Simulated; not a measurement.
# Layer-resolved density of states of five layers of 1T-MgI₂

The density of states of five layers of 1T-MgI₂, projected onto the atoms of each layer (PBE-D3(BJ), 12 × 12 k-points in the plane). Symbols along the top name the layers, the dashed line is the valence edge. The brightest or darkest 1 % of values share one colour.

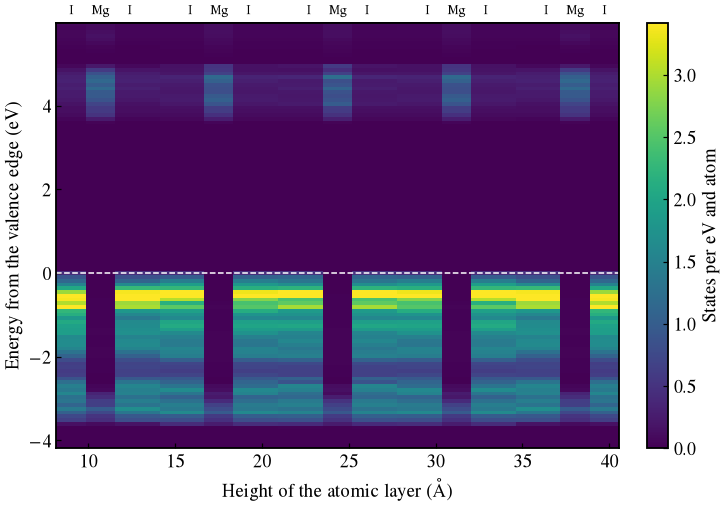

On this mesh of k-points the gap is 3.58 eV, and no layer has states in it. In the top 1 eV of the valence band ten of the I layers have the most states per atom (2.23 per eV), in the lowest 1 eV of the conduction band five of the Mg layers (0.69). Only some of the empty bands were computed, so the map stops below the last of them and may lack states near its top. Spin–orbit coupling is left out. The sheet is a model: the run doesn't tell whether it can be made.

The run (SCF, bands and DOS, PBE-D3(BJ), MgI2, 15 atoms, k-mesh 12×12×1, cutoff 420 eV) took 3.6 min on 4 threads of Arm Neoverse V1, shared host.
